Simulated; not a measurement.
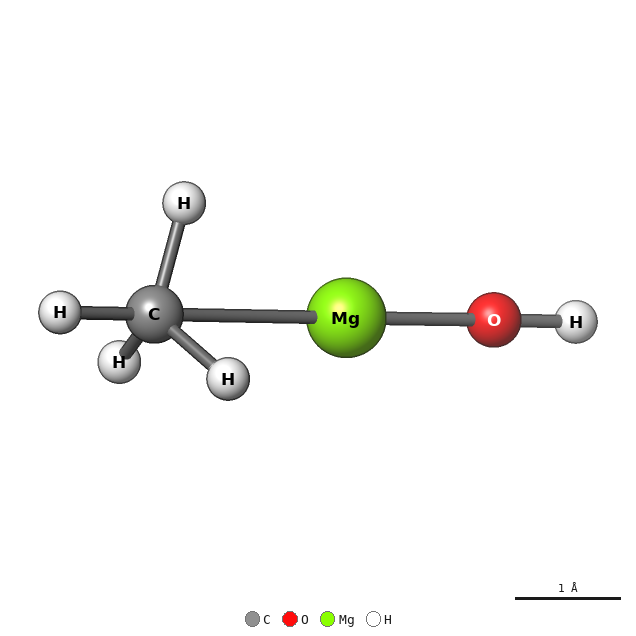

The picture shows a molecular structure as a ball-and-stick model. Every bond is drawn as one stick, whatever its order.

Charge +1, singlet. The computed structure is the end point of a PBE0-D4/def2-TZVP optimisation. No frequency run is at hand to confirm it as a minimum.

Give the formula.

Answer. CH₅MgO⁺, 8 atoms: 1 carbon, 5 hydrogen, 1 magnesium and 1 oxygen.

How many bonds of each kind are drawn?

Answer. 4 C–H, 1 Mg–O, 1 C–Mg, 1 O–H. Sticks follow a distance rule.

Run time: the PBE0-D4/def2-TZVP run behind this (8 atoms in its input) took 12 s on 2 threads of Intel Xeon Platinum 8488C. The host was shared with other jobs. The program was a development build.
